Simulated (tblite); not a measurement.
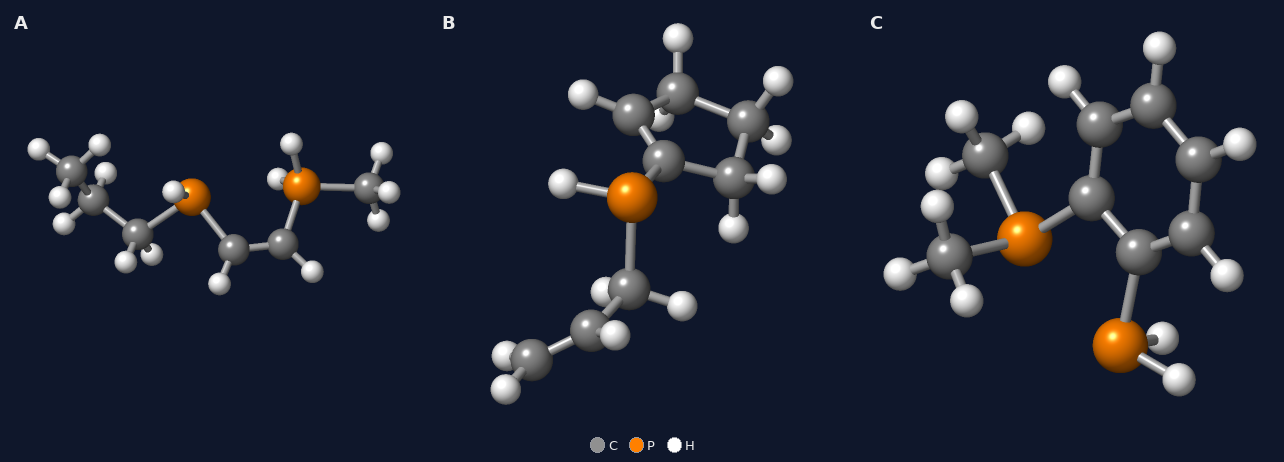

Figure made from data computed with tblite.

**Match each picture to its SMILES.**
(1) C=CCPC1=CCCC1
(2) CCCP/C=C\[PH2+]C
(3) CP(C)c1ccccc1P

A is (2), B is (1), C is (3).

Timing: 3 timed runs behind this (inputs of 22 to 23 atoms) needed 1 to 1.3 s of wall time each, on one thread of Arm Neoverse V1. The hosts were shared with other jobs, which can slow a run.
